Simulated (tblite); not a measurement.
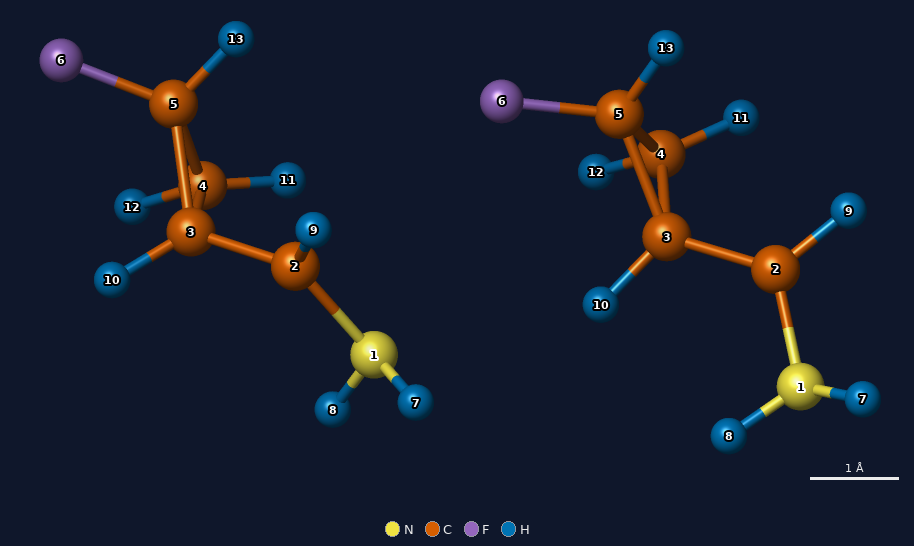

Two geometries of C4H7FN (multiplicity 2), drawn at one scale. One is the start of a relaxation, the other its converged end. Style: ball-and-stick. Shown from a free direction.

Level of theory: tblite, GFN2-xTB geometry optimisation, gas phase. 

> Which geometry has the lower energy?

The right one is the relaxed one. The largest move after the best rigid fit is that of H9, 1.65 Å. By element the largest moves are H 1.65 Å, N 0.67 Å, F 0.57 Å, C 0.48 Å. Among the contacts that change: N1–C2 1.473 → 1.396 Å, C4–H12 1.095 → 1.078 Å, C5–F6 1.381 → 1.367 Å, C3–C4 1.518 → 1.531 Å. Among the angles between lasting bonds that change: C2–C3–C4 119.0° → 122.6°, N1–C2–H9 119.8° → 116.3°, H7–N1–H8 108.9° → 112.4°. Groups turn about C2–C3 by about 85°. After 100 geometry steps the energy has fallen by 0.329 eV.
